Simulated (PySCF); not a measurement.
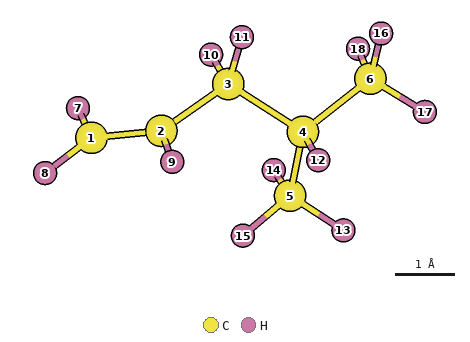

The structure as given in the input (ball-and-stick view, seen at a tilt; atoms are numbered from 1 in the order of the input). Bond lengths as drawn: C–C 1.33 to 1.54 Å and C–H 1.09 to 1.11 Å.

**Excited-state calculation of C6H12**

System: C6H12 (4-methyl-1-pentene).
Method: TDDFT PBE0/def2-TZVP, vertical, gas phase, core orbitals frozen in the response (PySCF 2.14.0).

The geometry comes from this level: PBE0-D3(BJ)/def2-SVP.

### The program's output
```
coarse grid: 13960 points
cycle   1  E = -235.5907020238  dE =  3.312e-01  |g| = 4.451e-01  |ddm| = 2.835e+00
cycle   2  E = -235.5805702404  dE =  1.013e-02  |g| = 4.939e-01  |ddm| = 7.860e-01
cycle   3  E = -235.6449882530  dE = -6.442e-02  |g| = 3.786e-02  |ddm| = 4.626e-01
cycle   4  E = -235.6451227635  dE = -1.345e-04  |g| = 2.998e-02  |ddm| = 5.315e-02
cycle   5  E = -235.6453342058  dE = -2.114e-04  |g| = 7.184e-03  |ddm| = 2.299e-02
cycle   6  E = -235.6453465181  dE = -1.231e-05  |g| = 2.080e-03  |ddm| = 6.265e-03
cycle   7  E = -235.6453475463  dE = -1.028e-06  |g| = 3.750e-04  |ddm| = 1.583e-03
final grid: 131712 points
cycle   8  E = -235.6308905691  dE = -8.221e-05  |g| = 8.576e-03  |ddm| = 7.953e-02
cycle   9  E = -235.6308845747  dE =  5.994e-06  |g| = 9.725e-03  |ddm| = 1.575e-02
cycle  10  E = -235.6309090518  dE = -2.448e-05  |g| = 1.154e-03  |ddm| = 8.235e-03
cycle  11  E = -235.6309093455  dE = -2.937e-07  |g| = 4.370e-04  |ddm| = 1.086e-03
cycle  12  E = -235.6309093909  dE = -4.535e-08  |g| = 1.098e-04  |ddm| = 3.461e-04
cycle  13  E = -235.6309093937  dE = -2.855e-09  |g| = 2.930e-05  |ddm| = 1.048e-04
cycle  14  E = -235.6309093939  dE = -2.009e-10  |g| = 4.990e-06  |ddm| = 2.519e-05
```

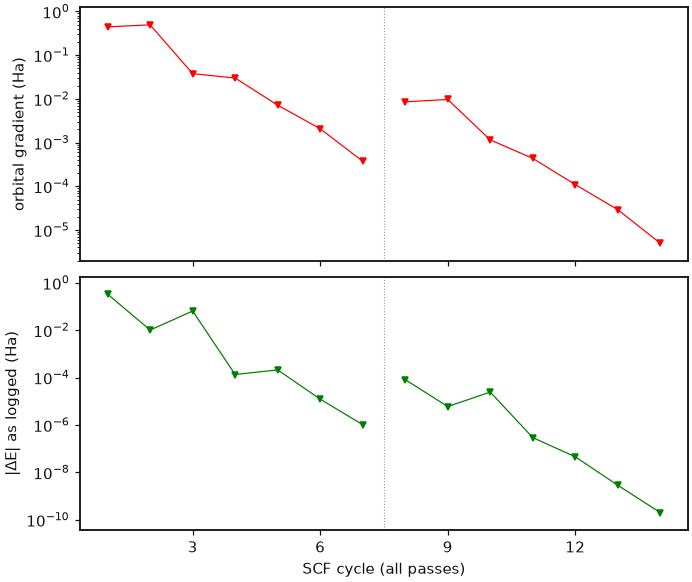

Convergence of the self-consistent field: orbital gradient and size of the energy change against the SCF cycle. The dotted line marks the change from a coarse to the final integration grid. The first 7 cycles use a coarse grid, the final grid takes over at cycle 8, and the field converges after 14 cycles in all.

```
converged SCF energy = -235.6309093939

Static polarisability (au): isotropic 74.731, principal 65.444 66.543 92.205

Singlet excitations
state   eV       nm        f      main configurations
  1   7.2759    170.4   0.40960   H->L 0.92
  2   7.5229    164.8   0.01244   H->L+1 0.86
  3   7.8470    158.0   0.00088   H->L+2 0.42, H-2->L 0.37, H-4->L 0.11
  4   7.9103    156.7   0.00021   H->L+2 0.49, H-2->L 0.39
  5   8.1183    152.7   0.00194   H-1->L 0.89
  6   8.2250    150.7   0.01508   H->L+3 0.86
  7   8.6392    143.5   0.00393   H-4->L 0.67, H-2->L 0.13
  8   8.7448    141.8   0.01254   H->L+4 0.85
  9   8.7951    141.0   0.02012   H-3->L 0.89
 10   9.0346    137.2   0.01744   H-1->L+1 0.59, H->L+5 0.24

Triplet excitations (Tamm-Dancoff, eV): 4.3117 7.3598 7.4089 7.7681
```

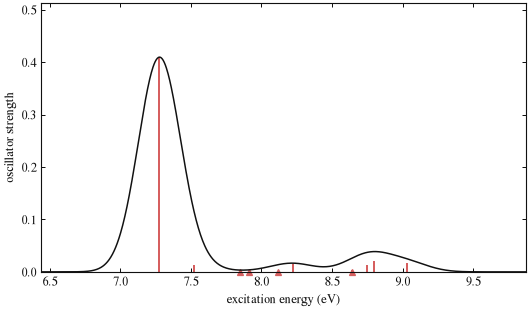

Computed excitations as sticks (degenerate states added up, dark ones marked on the axis), with a Gaussian envelope of 0.35 eV full width at half maximum, scaled to the tallest. Of the 10 states the lowest lies at 7.28 eV (f = 0.410); the strongest line is at 7.28 eV, or 170 nm (f = 0.410).

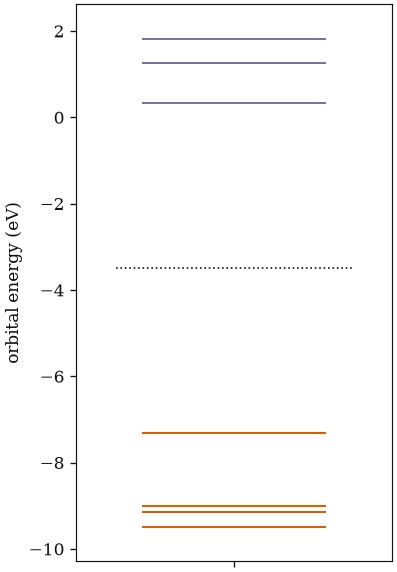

Orbital energies near the frontier; the dotted line parts filled from empty levels, and levels within 0.02 eV of each other stand side by side. Highest filled −7.31 eV, lowest empty 0.34 eV, 7.65 eV apart.

The run was set up as follows.

### Input
```
{"job": {"kind": "uv", "xc": "PBE0", "basis": "def2-TZVP"}, "charge": 0, "multiplicity": 1}
C     -2.757451    -0.315340     0.180782
C     -1.709519     0.492074     0.350529
C     -0.505234     0.557755    -0.532822
C      0.819788     0.289560     0.196639
C      0.855498    -1.109472     0.799943
C      2.002796     0.520407    -0.734567
H     -2.804533    -1.016698    -0.658781
H     -3.607106    -0.305404     0.869073
H     -1.705608     1.176161     1.210154
H     -0.614655    -0.154431    -1.369766
H     -0.453169     1.565058    -0.985655
H      0.892681     1.020084     1.024985
H      1.799725    -1.288334     1.336499
H      0.770065    -1.875050     0.010329
H      0.025121    -1.269145     1.503764
H      1.998840     1.540768    -1.149257
H      2.960199     0.372889    -0.211296
H      1.976226    -0.183958    -1.582789
```

The first line tells a small driver script what to run in PySCF; the rest is the geometry in Å.

Launch command:
```bash
OMP_NUM_THREADS=1 python <driver script> task.json out
```

### Results in brief

| quantity | value |
| --- | --- |
| outcome | converged |
| total energy | −235.630909 hartree |
| HOMO | −7.31 eV |
| LUMO | 0.34 eV |
| dipole moment | 0.40 D |
| mean polarisability | 74.73 a.u. |
| lowest singlet excitation | 7.28 eV |
| hardware | 1 CPU thread, shared host |
| wall time | 62 s |
| peak memory | 1 GiB |

Hardware: one thread of Intel Xeon Platinum 8259CL. The machine was shared with other jobs.
